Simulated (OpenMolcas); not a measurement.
# SiNH$_{4}$O: single-point calculation (part 1 of 2)

System: SiNH$_{4}$O, multiplicity 2, SMILES N[SiH]O.
Method: HF/ANO-R0, ROHF, sfX2C (OpenMolcas 26.06).

The geometry comes from this level: PBE0-D4/def2-TZVP.

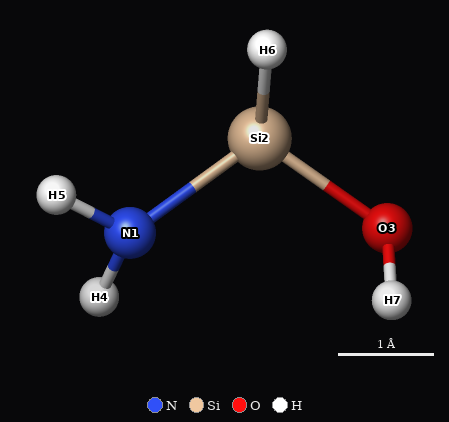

Figure 1. The input geometry (ball-and-stick view, seen at a tilt; atoms are numbered from 1 in the order of the input).

Input file:
```
* H4NOSi Hartree-Fock

&GATEWAY
 Coord
 mol.xyz
 Basis
 ANO-R0
 Group
 NoSym

&SEWARD

&SCF
 UHF
 Spin
 2
 PrOrbitals
 0

&RASSCF
 FileOrb
 $Project.UnaOrb
 Spin
 2
 Nactel
 1 0 0
 Inactive
 16
 Ras2
 1
 OutOrbitals
 Canonical
 OrbListing
 Nothing
```

File mol.xyz:
```
7

N     -0.694900     0.548300    -0.575200
Si     0.293100     0.159000     0.781300
O      1.622900    -0.672400     0.270300
H     -0.355900     1.168100    -1.294800
H     -1.685800     0.673200    -0.432900
H     -0.599100    -0.661900     1.664700
H      1.480900    -1.282400    -0.459000
```

Command:
```bash
export MOLCAS_MEM=1860
pymolcas step1.input > step1.log
```

The program's output:
```
--- Start Module: gateway ---

                                              &GATEWAY

                       available to each process: 1.9 GB of memory, 1 thread

++    Symmetry information:
      ---------------------

                    Character Table for C1

                             E
                    a        1  x, y, xy, Rz, z, xz, Ry, yz, Rx, I
--

++    Basis set information:
      ----------------------

      Basis set label: N.ANO-R...2S1P.

      Electronic valence basis set:
      ------------------
      Associated Effective Charge   7.000000 au
      Associated Actual Charge      7.000000 au
      Nuclear Model: Finite nucleus - Gaussian distribution
        Gaussian exponent, Xi/bohr**(-2):  6.28656E+08

      Shell  nPrim  nBasis  Cartesian Spherical Contaminant
         s      13       2        X
         p       8       1        X

      Basis set label: SI.ANO-R...3S2P.

      Electronic valence basis set:
      ------------------
      Associated Effective Charge  14.000000 au
      Associated Actual Charge     14.000000 au
      Nuclear Model: Finite nucleus - Gaussian distribution
        Gaussian exponent, Xi/bohr**(-2):  4.34677E+08

      Shell  nPrim  nBasis  Cartesian Spherical Contaminant
         s      16       3        X
         p      11       2        X

      Basis set label: O.ANO-R...2S1P.

      Electronic valence basis set:
      ------------------
      Associated Effective Charge   8.000000 au
      Associated Actual Charge      8.000000 au
      Nuclear Model: Finite nucleus - Gaussian distribution
        Gaussian exponent, Xi/bohr**(-2):  5.86314E+08

      Shell  nPrim  nBasis  Cartesian Spherical Contaminant
         s      13       2        X
         p       8       1        X

      Basis set label: H.ANO-R...1S.

      Electronic valence basis set:
      ------------------
      Associated Effective Charge   1.000000 au
      Associated Actual Charge      1.000000 au
      Nuclear Model: Finite nucleus - Gaussian distribution
        Gaussian exponent, Xi/bohr**(-2):  2.12482E+09

      Shell  nPrim  nBasis  Cartesian Spherical Contaminant
         s       7       1        X
--

++    Molecular structure info:
      -------------------------

                    ************************************************
                    **** Cartesian Coordinates / bohr, angstrom ****
                    ************************************************

     Center  Label                x              y              z                     x              y              z
        1      N1              -1.313171       1.036137      -1.086970             -0.694900       0.548300      -0.575200
        2      SI2              0.553879       0.300466       1.476443              0.293100       0.159000       0.781300
        3      O3               3.066837      -1.270652       0.510793              1.622900      -0.672400       0.270300
        4      H4              -0.672554       2.207389      -2.446817             -0.355900       1.168100      -1.294800
        5      H5              -3.185700       1.272164      -0.818062             -1.685800       0.673200      -0.432900
        6      H6              -1.132135      -1.250810       3.145827             -0.599100      -0.661900       1.664700
        7      H7               2.798495      -2.423385      -0.867384              1.480900      -1.282400      -0.459000

                    ***************************************
                    *    InterNuclear Distances / bohr    *
                    ***************************************

               1 N1            2 SI2           3 O3            4 H4            5 H5            6 H6
    1 N1       0.000000
    2 SI2      3.255484        0.000000
    3 O3       5.201787        3.117026        0.000000
    4 H4       1.905625        4.531276        5.901463        0.000000
    5 H5       1.906407        4.493707        6.879388        3.137419        0.000000
    6 H6       4.814507        2.834774        4.957334        6.591512        5.127860        0.000000
    7 H7       5.377946        4.236885        1.816638        5.998905        7.033499        5.738524

               7 H7
    7 H7       0.000000

                    *******************************************
                    *    InterNuclear Distances / angstrom    *
                    *******************************************

               1 N1            2 SI2           3 O3            4 H4            5 H5            6 H6
    1 N1       0.000000
    2 SI2      1.722728        0.000000
    3 O3       2.752667        1.649459        0.000000
    4 H4       1.008413        2.397848        3.122920        0.000000
    5 H5       1.008827        2.377967        3.640416        1.660250        0.000000
    6 H6       2.547727        1.500098        2.623308        3.488078        2.713547        0.000000
    7 H7       2.845887        2.242063        0.961323        3.174484        3.721967        3.036696

               7 H7
    7 H7       0.000000

                    **************************************
                    *    Valence Bond Angles / degree    *
                    **************************************
                          Atom centers                 Phi
                      4 H4       1 N1       5 H5       110.78
--

            Nuclear Potential Energy            111.03366877 au

--- Stop Module: gateway /rc=_RC_ALL_IS_WELL_ ---

--- Start Module: seward ---

                                              &SEWARD

                       available to each process: 1.9 GB of memory, 1 thread

               SEWARD will generate:
                  Multipole Moment integrals up to order  2
                  Kinetic Energy integrals
                  Nuclear Attraction integrals (finite nuclei - Gaussian type)
                  One-Electron Hamiltonian integrals
                  Velocity integrals
                  Relativistic X2C integrals
                  Orbital angular momentum around (  0.7088   0.0386   0.5364 )
                  Velocity quadrupole around (  0.7088   0.0386   0.5364 )
                  Atomic mean-field integrals
                  Two-Electron Repulsion integrals

                   Integrals are discarded if absolute value <: 1.00E-14
                   Integral cutoff threshold is set to       <: 1.00E-16

            Nuclear Potential Energy            111.03366877 au

      Basis set specifications :
      Symmetry species         a
      Basis functions           23

--- Stop Module: seward /rc=_RC_ALL_IS_WELL_ ---
--- Module seward spent 2 seconds ---

--- Start Module: scf ---

                                                &SCF

                       available to each process: 1.9 GB of memory, 1 thread

++    Input section:
      --------------

      Header of the integral files:

      Cartesian coordinates in angstrom:
      -----------------------------------------------------
      No.  Label        X            Y            Z
      -----------------------------------------------------
       1   N1        -0.69490000   0.54830000  -0.57520000
       2   SI2        0.29310000   0.15900000   0.78130000
       3   O3         1.62290000  -0.67240000   0.27030000
       4   H4        -0.35590000   1.16810000  -1.29480000
       5   H5        -1.68580000   0.67320000  -0.43290000
       6   H6        -0.59910000  -0.66190000   1.66470000
       7   H7         1.48090000  -1.28240000  -0.45900000
      -----------------------------------------------------
      Nuclear repulsion energy =  111.03366877
--

++    Orbital specifications:
      -----------------------

      Symmetry species               1
                                     a
      Frozen orbitals                0
      Occupied orbitals alpha       17
      Occupied orbitals beta        16
      Secondary orbitals alpha       6
      Secondary orbitals beta        7
      Deleted orbitals               0
      Total number of orbitals      23
      Number of basis functions     23
--

      Molecular charge                           0.000

++    Optimization specifications:
      ----------------------------

      SCF Algorithm: Conventional USCF
      D(i)-D(i-1) density differences are used
      Number of density matrices in core                 5
      Maximum number of NDDO SCF iterations            400
      Maximum number of HF SCF iterations              400
      Threshold for SCF energy change             1.00E-09
      Threshold for density matrix                1.00E-04
      Threshold for Fock matrix                   1.50E-04
      Threshold for linear dependence             1.00E-09
      Threshold at which DIIS is turned on        1.50E-01
      Maximum depth in the DIIS procedure                5
      Maximum depth in the BFGS Hessian update          30
      Threshold at which QNR/C2DIIS is turned on  7.50E-02
      Threshold for Norm(delta) (QNR/C2DIIS)      1.00E-03
      All orbitals punched on: UHFORB
--

      Input vectors read from INPORB
      Orbital file label: *Guess orbitals

++ Convergence information
                               UHF SCF        iterations: Energy and convergence statistics

Iter     Tot. SCF        One-elec.       Two-elec.     Energy      Max Dij or  Max Fij      DNorm      TNorm      AccCon     Time
         Energy          Energy          Energy        Change      Delta Norm                                                in Sec.
   1  -419.992927309  -806.828736704   275.802140628   0.00E+00    4.91E-01*   1.80E-01*    8.13E+00   8.08E+01   None         0.
   2  -420.501171016  -799.363379535   267.828539752  -5.08E-01*   2.97E-01*   1.51E-01*    4.34E+00   7.99E+01   EDIIS        0.
   3  -420.614342301  -803.631114118   271.983103051  -1.13E-01*   1.08E-01*   5.06E-02*    1.78E+00   8.04E+01   EDIIS        0.
   4  -420.639658665  -801.460085243   269.786757810  -2.53E-02*   3.75E-02*   1.81E-02*    9.13E-01   8.01E+01   c2DIIS       0.
   5  -420.646623081  -802.173285284   270.492993436  -6.96E-03*   4.59E-02*   5.06E-03*    1.96E-01   8.02E+01   QNRc2DIIS    0.
   6  -420.647145263  -802.129671691   270.448857661  -5.22E-04*   6.37E-02*   3.61E-03*    1.01E-01   8.02E+01   QNRc2DIIS    0.
   7  -420.647381831  -802.150051384   270.469000787  -2.37E-04*   7.02E-03*   1.64E-03*    1.29E-01   8.02E+01   QNRc2DIIS    0.
   8  -420.647401626  -802.142729523   270.461659130  -1.98E-05*   9.97E-03*   5.54E-04*    1.47E-02   8.02E+01   QNRc2DIIS    0.
   9  -420.647410833  -802.138609617   270.457530017  -9.21E-06*   2.66E-03*   2.46E-04*    1.98E-02   8.02E+01   QNRc2DIIS    0.
  10  -420.647411790  -802.141871032   270.460790475  -9.58E-07*   2.26E-03*   1.47E-04     5.09E-03   8.02E+01   QNRc2DIIS    0.
  11  -420.647412228  -802.142292168   270.461211173  -4.38E-07*   7.69E-04    4.37E-05     4.68E-03   8.02E+01   QNRc2DIIS    0.
  12  -420.647412284  -802.142107826   270.461026776  -5.54E-08*   2.12E-04    1.33E-05     1.60E-03   8.02E+01   QNRc2DIIS    0.
  13  -420.647412289  -802.142070635   270.460989578  -5.72E-09*   1.34E-04    6.60E-06     4.32E-04   8.02E+01   QNRc2DIIS    0.
  14  -420.647412291  -802.142114751   270.461033693  -1.44E-09*   3.61E-05    1.71E-06     3.15E-04   8.02E+01   QNRc2DIIS    0.
  15  -420.647412291  -802.142106985   270.461025927  -1.28E-10    7.51E-06    4.71E-07     8.84E-05   8.02E+01   QNRc2DIIS    0.

       Convergence after  15 Iterations
--

 *****************************************************************************************************************************
 *                                             SCF/KS-DFT Program, Final results                                             *
 *                                                       Final Results                                                       *
 *****************************************************************************************************************************

::    Total SCF energy                               -420.6474122909
      One-electron energy                            -802.1421069850
      Two-electron energy                             270.4610259272
      Nuclear repulsion energy                        111.0336687669
      Kinetic energy (interpolated)                   427.8518451042
      Virial theorem                                    0.9831613843
      Total spin, S(S+1)                                0.7555053663
      Total spin, S                                     0.5027489049
      Max non-diagonal density matrix element           0.0000020431
      Max non-diagonal Fock matrix element              0.0000003796

      No orbitals printed

++    Static properties:
      ------------------

      LoProp Charges per center

                   N1       SI2      O3       H4       H5       H6       H7
      Nuclear      7.0000  14.0000   8.0000   1.0000   1.0000   1.0000   1.0000
      Electronic  -7.6284 -13.4863  -8.4476  -0.7713  -0.7581  -1.1774  -0.7309

      Total       -0.6284   0.5137  -0.4476   0.2287   0.2419  -0.1774   0.2691
--

      No orbitals printed

++    Molecular charges:
      ------------------

      Mulliken charges per centre
      ---------------------------

                            N1                      SI2                     O3                      H4                      H5                      H6
                     alpha        beta       alpha        beta       alpha        beta       alpha        beta       alpha        beta       alpha        beta
      Total        3.9628      3.7991      7.0499      6.2874      4.2779      4.2785      0.3607      0.3804      0.3462      0.3539      0.6411      0.5934
      Total              7.7619                 13.3373                  8.5563                  0.7410                  0.7001                  1.2344

      Charge           -0.7619                  0.6627                 -0.5563                  0.2590                  0.2999                 -0.2344

                            H7
                     alpha        beta
      Total        0.3615      0.3074
      Total              0.6688

      Charge            0.3312

      Total electronic charge=   33.000000

      Total            charge=   -0.000000
--

++    Static properties:
      ------------------

      LoProp Charges per center

                   N1       SI2      O3       H4       H5       H6       H7
      Nuclear      7.0000  14.0000   8.0000   1.0000   1.0000   1.0000   1.0000
      Electronic  -7.6284 -13.4863  -8.4476  -0.7713  -0.7581  -1.1774  -0.7309

      Total       -0.6284   0.5137  -0.4476   0.2287   0.2419  -0.1774   0.2691
--

++    Natural Bond Order analysis
      ---------------------------
      Based on LoProp computed density
      -------------------------------------------------------------------------------------
      Atom A       Atom B       Bond Order
      -------------------------------------------------------------------------------------
      NBO located      0.998 non-bonded electrons on atom N1
      NBO located      0.993 non-bonded electrons on atom SI2
      NBO located      1.000 non-bonded electrons on atom SI2
      NBO located      0.999 non-bonded electrons on atom SI2
      NBO located      0.999 non-bonded electrons on atom SI2
      NBO located      0.998 non-bonded electrons on atom SI2
      NBO located      0.999 non-bonded electrons on atom O3
      The remaining   10.412 electrons are to be considered as diffuse
--

++    Molecular orbitals:
      -------------------

      Title: Natural orbitals

      Molecular orbitals for symmetry species 1: a

          Orbital            1         2         3         4         5         6         7         8         9        10
          Energy          -69.0584  -20.3018  -15.4267   -6.2688   -4.3434   -4.3317   -4.3435   -1.1762   -0.7671   -0.5391
          Occ. No.          2.0000    2.0000    2.0000    2.0000    2.0000    2.0000    2.0000    2.0000    2.0000    2.0000
```

Run time: the OpenMolcas run behind this (7 atoms in its input) needed 6.3 s on one thread of AMD EPYC 7R43 (Zen 3). The host was shared, so the time is rough.
